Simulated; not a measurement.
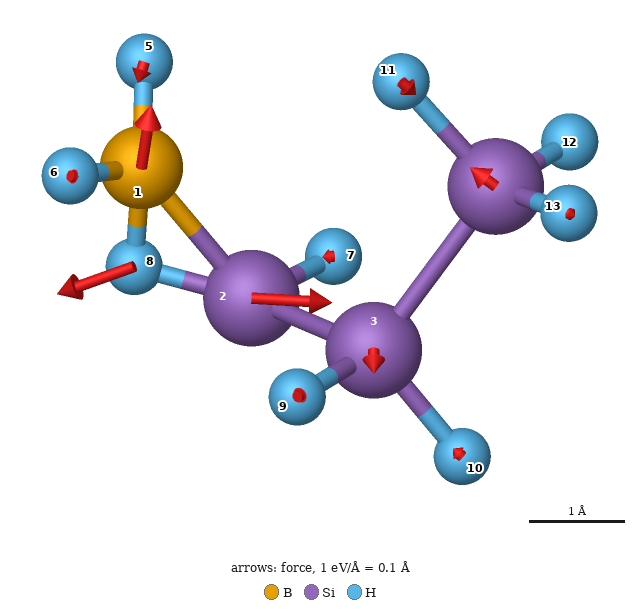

Starting geometry of BSi3H9 with the computed forces as red arrows. Style: ball-and-stick. Shown at a tilt.

The run was meant to prepare an end point of a later path (hydrogen shift) calculation, from a guessed geometry; whether the relaxed structure still is that end point isn't judged here.

Level of theory: UKS r2SCANh-D4/STO-3G.

The input:
```yaml
crystal:
  periodic: [false, false, false]
  atoms:
    - { symbol: B, position_ang: [-1.9665, -0.8699, -0.7084] }
    - { symbol: Si, position_ang: [-0.1888, -1.4599, -0.6137] }
    - { symbol: Si, position_ang: [0.8831, -0.2501, 0.8948] }
    - { symbol: Si, position_ang: [0.9463, 1.9073, 0.3002] }
    - { symbol: H, position_ang: [-2.4289, -0.3997, -1.7549] }
    - { symbol: H, position_ang: [-2.7039, -0.8337, 0.2374] }
    - { symbol: H, position_ang: [0.4917, -1.299, -1.9184] }
    - { symbol: H, position_ang: [-1.39494, -1.88315, -0.58369] }
    - { symbol: H, position_ang: [0.2697, -0.3887, 2.2605] }
    - { symbol: H, position_ang: [2.3117, -0.7119, 1.0117] }
    - { symbol: H, position_ang: [-0.5352, 2.346, 0.2367] }
    - { symbol: H, position_ang: [1.537, 2.0523, -0.9921] }
    - { symbol: H, position_ang: [1.5409, 2.729, 1.2868] }
magnetization:
  spin_polarized: true
basis:
  gaussian: { orbitals: STO-3G }
hamiltonian:
  xc: r2scanh
  dispersion: d4
relax:
  f_tol: 0.02
  max_steps: 50
```

Run as
```bash
dft run input.yaml --threads 1 --pin off --max-ram 2048MiB --backend cpu --events-out ev --progress --plain --runs-dir out
```

**Is this structure relaxed? If not, where do the atoms go?**

It isn't relaxed: the largest force vector, on H8, is 9.21 eV/Å. The final displacements have little in common with the starting forces (cosine between the two patterns 0.09). H8 moves most after the best rigid fit: 1.44 Å. Largest moves by element: H 1.44 Å, B 0.27 Å, Si 0.21 Å. Near-neighbour distances that change, for instance: B1–H8 1.170 → 2.826 Å, Si2–H8 1.279 → 1.444 Å, Si4–H11 1.546 → 1.443 Å, B1–Si2 1.875 → 1.942 Å. Bonds break: B1–H8 (1.17 → 2.83 Å). Among the angles between lasting bonds that change: B1–Si2–H8 37.9° → 112.3°, Si3–Si2–H8 128.5° → 108.6°, H7–Si2–H8 119.4° → 107.6°. Among other motions, groups turn about B1–Si2 by about 35°. Over 26 accepted moves (30 points after the start) the energy falls by 104.8 kcal/mol. Largest force component: 7.9 eV/Å at the start, 0.0011 eV/Å at the end. The line search rejected the trial steps at points 16, 23, 25, 26 of the run, counted from 0. The forces were under the threshold at step 24 (counted from 0), but the run went on from there. The run took 3.4 min on 1 thread of Arm Neoverse V2, on a shared host, peak memory 0.22 GiB.

Limits of the set-up: STO-3G is a minimal basis, so the numbers are rough.
